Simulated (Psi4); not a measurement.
## Single-point calculation, with input and output: SnNH2F

The run: single-point calculation of SnNH2F. Method and program: PBE0/def2-TZVPD, RKS, core potentials def2 (Psi4 1.11).

The geometry comes from this level: PBE0-D4/def2-TZVP.

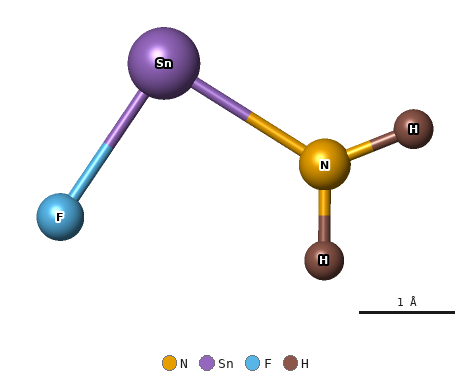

*The input geometry (ball-and-stick view, seen on its broad side). Sticks mark near contacts.*

**The input (calc.py)**
```python
import psi4

psi4.set_memory(1600000000)
psi4.set_num_threads(1)
psi4.set_output_file('output.dat', False)

m = psi4.geometry("""
0 1
N     -0.302900     0.495500    -0.393300
Sn     0.338900    -0.053700     1.423200
F      0.966900    -1.775900     0.754300
H     -0.746800     1.369300    -0.629100
H     -0.206200    -0.108900    -1.196600
units angstrom
symmetry c1
""")

psi4.set_options({
    'puream': True,
    'scf_type': 'df',
    'dft_radial_points': 99,
    'dft_spherical_points': 590,
    'd_convergence': 1e-08,
    'e_convergence': 1e-08,
})

result = psi4.energy('pbe0/def2-TZVPD', molecule=m)
print('E =', round(result, 9))
```

Run on 1 thread of Intel Xeon @ 2.50GHz (Skylake/Cascade Lake), 189 GiB of memory available, shared host.

Run as:
```bash
python calc.py
```

**The program's output**
```
Psi4 1.11 release

   => Loading Basis Set <=

    Name: DEF2-TZVPD
    Role: ORBITAL
    Keyword: BASIS

    !!!  WARNING: ECP capability is in beta. Please check occupations closely.  !!!

         ---------------------------------------------------------
                                   SCF
                              RKS Reference
                        1 Threads,   1525 MiB Core
         ---------------------------------------------------------

  ==> Geometry <==

    Molecular point group: c1
    Full point group: C1

    Geometry (in Angstrom), charge = 0, multiplicity = 1:

       Center              X                  Y                   Z               Mass
    ------------   -----------------  -----------------  -----------------  -----------------
         N           -0.650193163314     0.701860476768    -1.539883289532    14.003074004430
         SN          -0.008393163314     0.152660476768     0.276616710468   119.902201630000
         F            0.619606836686    -1.569539523232    -0.392283289532    18.998403162730
         H           -1.094093163314     1.575660476768    -1.775683289532     1.007825032230
         H           -0.553493163314     0.097460476768    -2.343183289532     1.007825032230

  Running in c1 symmetry.

  Rotational constants: A =      0.31349  B =      0.22786  C =      0.13195 [cm^-1]
  Rotational constants: A =   9398.24767  B =   6831.00097  C =   3955.78627 [MHz]
  Nuclear repulsion =  125.308124882580273

  Charge       = 0
  Multiplicity = 1
  Electrons    = 40
  Nalpha       = 20
  Nbeta        = 20

  ==> Algorithm <==

  SCF Algorithm Type is DF.
  DIIS enabled.
  MOM disabled.
  Fractional occupation disabled.
  Guess Type is SAD.
  Energy threshold   = 1.00e-08
  Density threshold  = 1.00e-08
  Integral threshold = 1.00e-12

  ==> Primary Basis <==

  Basis Set: DEF2-TZVPD
    Blend: DEF2-TZVPD
    Number of shells: 55
    Number of basis functions: 151
    Number of Cartesian functions: 173
    Spherical Harmonics?: true
    Max angular momentum: 3

  Core potential: DEF2-TZVPD
    Number of shells: 4
    Number of ECP primitives: 18
    Number of ECP core electrons: 28
    Max angular momentum: 3

  ==> DFT Potential <==

   => LibXC <=

    Version 7.1.2

   => Composite Functional: PBE0 <=

    PBE0 Hyb-GGA Exchange-Correlation Functional

    Deriv               =              1
    GGA                 =           TRUE
    Meta                =          FALSE

    Exchange Hybrid     =           TRUE
    MP2 Hybrid          =          FALSE

   => Exchange Functionals <=

    0.7500   Perdew, Burke & Ernzerhof

   => Exact (HF) Exchange <=

    0.2500               HF

   => Correlation Functionals <=

    1.0000   Perdew, Burke & Ernzerhof

   => LibXC Density Thresholds  <==

    XC_HYB_GGA_XC_PBEH:  1.00E-15

   => Molecular Quadrature <=

    Radial Scheme          =       TREUTLER
    Pruning Scheme         =           NONE
    Nuclear Scheme         =       TREUTLER

    Blocking Scheme        =         OCTREE
    BS radius alpha        =              1
    Pruning alpha          =              1
    Radial Points          =             99
    Spherical Points       =            590
    Total Points           =         281513
    Total Blocks           =           2132
    Max Points             =            256
    Max Functions          =            148
    Weights Tolerance      =       1.00E-15

   => Loading Basis Set <=

    Name: (DEF2-TZVPD AUX)
    Role: JKFIT
    Keyword: DF_BASIS_SCF

  ==> Integral Setup <==

  DFHelper Memory: AOs need 0.076 GiB; user supplied 0.130 GiB.
  SCF_SUBTYPE=INCORE selected. In-core MEM_DF algorithm will be used.
  Using in-core AOs.

  ==> MemDFJK: Density-Fitted J/K Matrices <==

    J tasked:                   Yes
    K tasked:                   Yes
    wK tasked:                   No
    Memory [MiB]:               133
    Algorithm:                 Core
    Schwarz Cutoff:           1E-12
    Mask sparsity (%):       1.0350
    Fitting Condition:        1E-10

   => Auxiliary Basis Set <=

  Basis Set: (DEF2-TZVPD AUX)
    Blend: DEF2-UNIVERSAL-JKFIT
    Number of shells: 108
    Number of basis functions: 408
    Number of Cartesian functions: 535
    Spherical Harmonics?: true
    Max angular momentum: 5

  Cached 100.0% of DFT collocation blocks in 0.987 [GiB].

  Minimum eigenvalue in the overlap matrix is 1.8136805214E-04.
  Reciprocal condition number of the overlap matrix is 2.2073347094E-05.
    Using symmetric orthogonalization.

  ==> Pre-Iterations <==

  SCF Guess: Superposition of Atomic Densities via on-the-fly atomic UHF (no occupation information).

   -------------------------
    Irrep   Nso     Nmo
   -------------------------
     A        151     151
   -------------------------
    Total     151     151
   -------------------------

  ==> Iterations <==

                           Total Energy        Delta E     RMS |[F,P]|

   @DF-RKS iter SAD:  -368.44875630853471   -3.68449e+02   0.00000e+00
   @DF-RKS iter   1:  -369.55554026225786   -1.10678e+00   7.58528e-03 ADIIS/DIIS
   @DF-RKS iter   2:  -368.10161431234627    1.45393e+00   1.24497e-02 ADIIS/DIIS
   @DF-RKS iter   3:  -370.01404078417397   -1.91243e+00   2.45214e-03 ADIIS/DIIS
   @DF-RKS iter   4:  -370.07649212794649   -6.24513e-02   8.32017e-04 ADIIS/DIIS
   @DF-RKS iter   5:  -370.07949143636421   -2.99931e-03   5.05375e-04 ADIIS/DIIS
   @DF-RKS iter   6:  -370.08130045262959   -1.80902e-03   1.17439e-04 ADIIS/DIIS
   @DF-RKS iter   7:  -370.08142409905219   -1.23646e-04   2.74615e-05 DIIS
   @DF-RKS iter   8:  -370.08143166826750   -7.56922e-06   4.31831e-06 DIIS
   @DF-RKS iter   9:  -370.08143183092238   -1.62655e-07   1.07640e-06 DIIS
   @DF-RKS iter  10:  -370.08143184449239   -1.35700e-08   1.17588e-07 DIIS
   @DF-RKS iter  11:  -370.08143184462637   -1.33980e-10   7.92088e-08 DIIS
   @DF-RKS iter  12:  -370.08143184468264   -5.62750e-11   3.01254e-08 DIIS
   @DF-RKS iter  13:  -370.08143184469401   -1.13687e-11   2.39805e-09 DIIS
  Energy and wave function converged.

  ==> Post-Iterations <==

   Electrons on quadrature grid:
      Ntotal   =   40.0000039940 ; deviation = 3.994e-06

    Orbital Energies [Eh]
    ---------------------

    Doubly Occupied:

       1A    -24.697232     2A    -14.370190     3A     -5.148164
       4A     -3.485831     5A     -3.479607     6A     -3.474804
       7A     -1.144613     8A     -1.050798     9A     -1.047637
      10A     -1.043288    11A     -1.038498    12A     -1.029110
      13A     -0.851164    14A     -0.507301    15A     -0.497140
      16A     -0.401741    17A     -0.381944    18A     -0.374422
      19A     -0.284978    20A     -0.281143

    Virtual:

      21A     -0.071758    22A     -0.019283    23A      0.006023
      24A      0.023897    25A      0.062769    26A      0.071886
      27A      0.080699    28A      0.086056    29A      0.090467
      30A      0.108773    31A      0.110628    32A      0.139663
      33A      0.141451    34A      0.158010    35A      0.171962
      36A      0.194119    37A      0.202320    38A      0.208495
      39A      0.211946    40A      0.213276    41A      0.239347
      42A      0.273733    43A      0.289653    44A      0.295792
      45A      0.310460    46A      0.310874    47A      0.324365
      48A      0.348591    49A      0.368521    50A      0.381872
      51A      0.404317    52A      0.437568    53A      0.450814
      54A      0.457683    55A      0.461240    56A      0.532546
      57A      0.585708    58A      0.604436    59A      0.624970
      60A      0.629605    61A      0.640894    62A      0.650978
      63A      0.681446    64A      0.720636    65A      0.758449
      66A      0.779965    67A      0.791350    68A      0.813299
      69A      0.832354    70A      0.875161    71A      0.877627
      72A      0.899575    73A      0.919826    74A      0.989950
      75A      1.016198    76A      1.024589    77A      1.079922
      78A      1.086573    79A      1.135893    80A      1.143165
      81A      1.175930    82A      1.179239    83A      1.195691
      84A      1.225300    85A      1.271528    86A      1.315433
      87A      1.429498    88A      1.436072    89A      1.452536
      90A      1.491212    91A      1.731346    92A      1.911377
      93A      1.929495    94A      1.992761    95A      2.215502
      96A      2.284842    97A      2.297265    98A      2.303071
      99A      2.331929   100A      2.337631   101A      2.357739
     102A      2.362261   103A      2.363579   104A      2.388830
     105A      2.401206   106A      2.457549   107A      2.519868
     108A      2.577010   109A      2.621024   110A      2.697002
     111A      2.736376   112A      2.764168   113A      2.927493
     114A      3.145623   115A      3.373934   116A      3.443084
     117A      3.522460   118A      3.617537   119A      3.782034
     120A      4.022592   121A      4.226496   122A      4.273391
     123A      4.273458   124A      4.303494   125A      4.453212
     126A      4.778314   127A      4.797019   128A      4.856764
     129A      4.979058   130A      5.121518   131A      5.366081
     132A      5.819590   133A      6.945931   134A      6.950203
     135A      6.950398   136A      6.954622   137A      6.991912
     138A      7.005090   139A      7.073981   140A      8.536084
     141A      8.555728   142A      8.573153   143A      8.627590
     144A      8.787816   145A     32.094292   146A     36.459406
     147A     36.795012   148A     37.074778   149A     37.182044
     150A     57.207163   151A    113.689150

    Final Occupation by Irrep:
              A
    DOCC [    20 ]
    NA   [    20 ]
    NB   [    20 ]

  @DF-RKS Final Energy:  -370.08143184469401

   => Energetics <=

    Nuclear Repulsion Energy =            125.3081248825802732
    One-Electron Energy =                -842.2375192344547941
    Two-Electron Energy =                 374.3045218189562888
    DFT Exchange-Correlation Energy =     -27.4565593117757842
    Empirical Dispersion Energy =           0.0000000000000000
    VV10 Nonlocal Energy =                  0.0000000000000000
    Total Energy =                       -370.0814318446940092

Computation Completed

Properties will be evaluated at   0.000000,   0.000000,   0.000000 [a0]

Properties computed using the SCF density matrix

 Multipole Moments:

 ------------------------------------------------------------------------------------
     Multipole            Electronic (a.u.)      Nuclear  (a.u.)        Total (a.u.)
 ------------------------------------------------------------------------------------

 L = 1.  Multiply by 2.5417464519 to convert [e a0] to [Debye]
 Dipole X            :          1.0852718           -1.5252481           -0.4399763
 Dipole Y            :          8.9548829           -7.9012868            1.0535961
 Dipole Z            :         23.4781283          -23.3249492            0.1531790
 Magnitude           :                                                    1.1520015

 ------------------------------------------------------------------------------------

	total time  =         36 seconds =       0.60 minutes
```

**Standard output**
```
E = -370.081431845
```

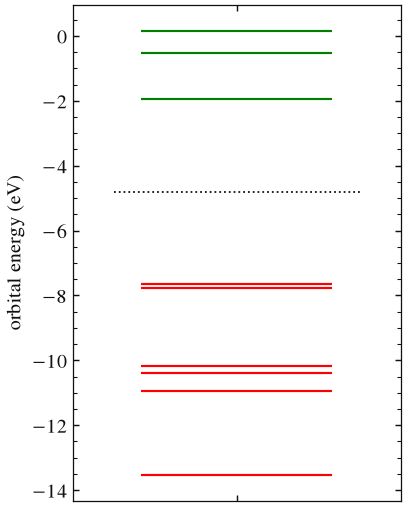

*Orbital energies near the frontier; the dotted line parts filled from empty levels, and levels within 0.02 eV of each other stand side by side.*

Highest filled −7.65 eV, lowest empty −1.95 eV, 5.70 eV apart.

**Key numbers**

| quantity | value |
| --- | --- |
| outcome | converged |
| total energy | −370.081432 hartree |
| basis functions | 151 |
| HOMO | −7.65 eV |
| LUMO | −1.95 eV |
| dipole moment | 2.93 D |
| wall time | 39 s |
| peak memory | 1.3 GiB |
